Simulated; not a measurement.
## Electronic structure of CH$_{4}$OSi$_{2}$ in real space

```xyz
8

Si   -0.1021    1.8467   -0.0094
C    -0.2107    0.1153   -0.0164
O    -1.1816   -0.8217    0.3807
Si    0.3355   -1.5897    0.1180
H     1.0806    2.3895   -0.7098
H    -1.3317    2.6710   -0.0337
H     0.9964   -2.1262    1.3254
H     0.4137   -2.4849   -1.0548
```

All numbers below come from UKS B3LYP-D4/6-31G*.

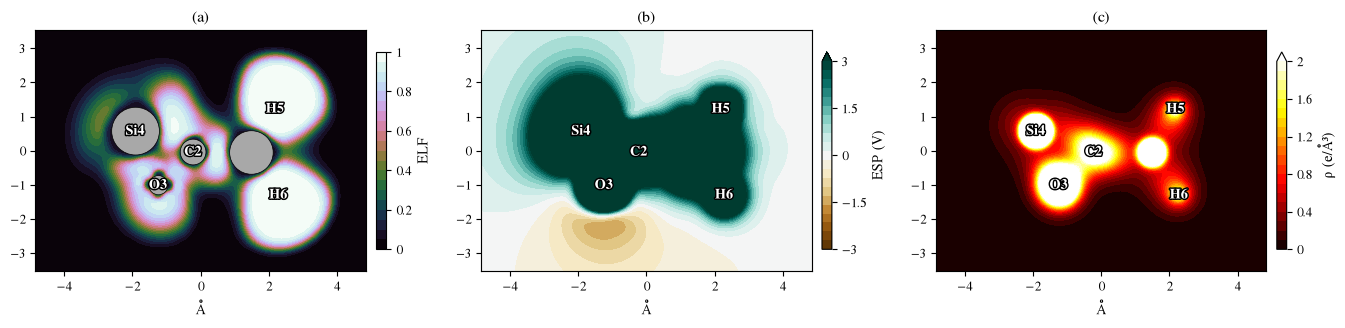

Figure 1. (a) ELF; (b) electrostatic potential; (c) electron density on the plane of atoms C2, O3 and Si4. Grey discs cover the atomic cores in the ELF map.

Describe what can be read from this map.

- The plane passes through C, O, Si and H nuclei.
- C–O (1.41 Å): the density is about 2.1 e/Å³ at the midpoint, with its minimum of 1.8 e/Å³ about 0.5 Å from C; the ELF peaks at about 0.85 between the atoms, as expected for a shared but strongly polarised pair.
- Si–O (1.72 Å): ρ is about 0.98 e/Å³ halfway; the ELF peaks at about 0.80 between the atoms (a shared but strongly polarised pair).
- C–Si (1.80 Å): ρ at the midpoint is about 0.92 e/Å³; the ELF peaks at about 0.80 between the atoms (a shared electron pair).
- The ELF also peaks beside O3, away from the bonds: lone-pair regions.
- In this plane, outside the dense part of the molecule, the potential is most negative (−1.6 V) near O3.

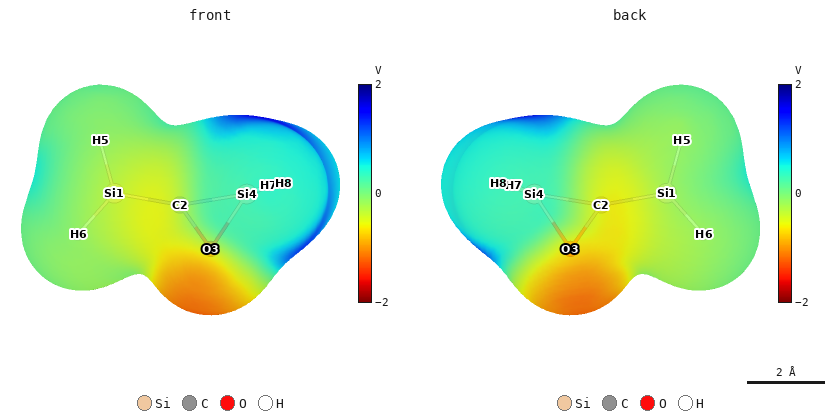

Figure 2. The molecular electrostatic potential painted on the density surface at 0.001 e/bohr³, seen from the front and from behind; the colour scale runs from red (negative) to blue (positive).

Describe the electrostatic potential map.

The most negative region (about −1.2 V) lies over O3, the most positive (about +1.5 V) over Si4. O3 is a likely acceptor of a hydrogen bond.

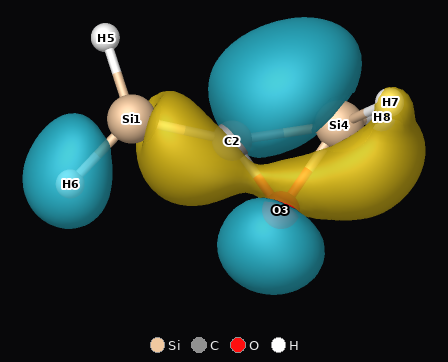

Figure 3. The HOMO−1 at ±0.08 Å⁻³ᐟ² (yellow and cyan are the two phases), seen at a tilt.

Where does this orbital lie, and at what energy?

By Hirshfeld shares it lies mainly on C2 (about 30 %), O3 (about 30 %), Si4 (about 25 %) and Si1 (about 10 %). Its energy is −7.61 eV.

Timing: the B3LYP-D4/6-31G* relaxation behind this (8 atoms in its input) took 28 s of wall time on 2 threads of AMD EPYC 7R43 (Zen 3), with a peak memory of 0.22 GiB. The command was `dft run input.yaml --threads 2 --pin off --max-ram 3072MiB --backend cpu --events-out ev --progress --plain --runs-dir out`. The host was shared with other jobs. The program was a development build.
